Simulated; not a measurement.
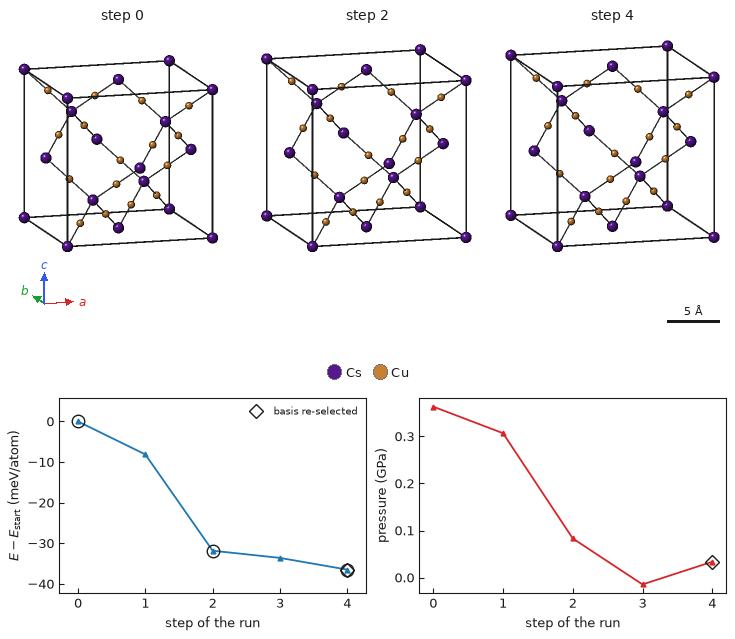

Frames of a relaxation of a crystal of CsCu₂ (built on the beta-cristobalite_227 type), marked on the history of the run. The picture is a ball-and-stick view of the conventional cell (4 times the calculation's cell), seen slightly off an axis. Lengths and directions refer to the drawn axes.

Case: beta-cristobalite type (Fd-3m, No. 227).

Level of theory: DFT PBE, scalar-relativistic, plane waves, PAW.

Input file:
```yaml
crystal:
  lattice:
    - [0.0, 7.3518751035, 7.3518751035]
    - [7.3518751035, 0.0, 7.3518751035]
    - [7.3518751035, 7.3518751035, 0.0]
  atoms:
    - { symbol: Cs, position: [0.0, 0.0, 0.0] }
    - { symbol: Cs, position: [0.25, 0.25, 0.25] }
    - { symbol: Cu, position: [0.125, 0.125, 0.125] }
    - { symbol: Cu, position: [0.625, 0.125, 0.125] }
    - { symbol: Cu, position: [0.125, 0.125, 0.625] }
    - { symbol: Cu, position: [0.125, 0.625, 0.125] }
basis:
  ecutwfc: 420
kpoints:
  mp_grid: { grid: [6, 6, 6] }
hamiltonian:
  xc: pbe
scf:
  occupations: { method: gaussian, width: 0.1 }
output:
  forces: true
  stress: true
  eigenvalues: true
relax:
  adjacent_minimum: "off"
  f_tol: 0.01
  max_steps: 80
  cell: { stress_tol: 0.05 }
```

Command:
```bash
dft run input.yaml --threads 1 --pin off --max-ram 2560MiB --backend cpu --events-out ev --progress --plain --runs-dir out
```

Q: What happens along the run?

A: After 3 accepted moves (4 points after the start) the energy has fallen by 36.5 meV per atom. All forces vanish by symmetry, so only the cell relaxes. The pressure goes from 0.36 to 0.03 GPa. The SCF was repeated once at an unchanged geometry on a basis and grid sized afresh for the cell, which shifted the energy by 2.9 meV per atom at most. No atom moves by more than 0.005 Å relative to the cell. The volume changes by +25.7 %, with a = b = c 14.704 → 15.870 Å (+7.9 %). Near-neighbour distances that change, for instance: Cs1–Cu3 3.183 → 3.436 Å. The space group stays Fd-3m (No. 227). Cost: 5.5 min on 1 thread of Arm Neoverse V2, on a shared host, peak memory 1.4 GiB. From step 0 to 2: volume +18.6 %, energy −31.8 meV per atom. From step 2 to 4: volume +6.0 %, energy −4.7 meV per atom.

```csv
step,"E − E(0), meV/atom","pressure, GPa","volume, Å³/atom",note
0,0.00,0.36,132.456,
1,-8.12,0.31,136.422,
2,-31.82,0.08,157.148,
3,-33.59,-0.01,166.541,
4,-36.48,0.03,166.541,"same geometry, new basis"
```
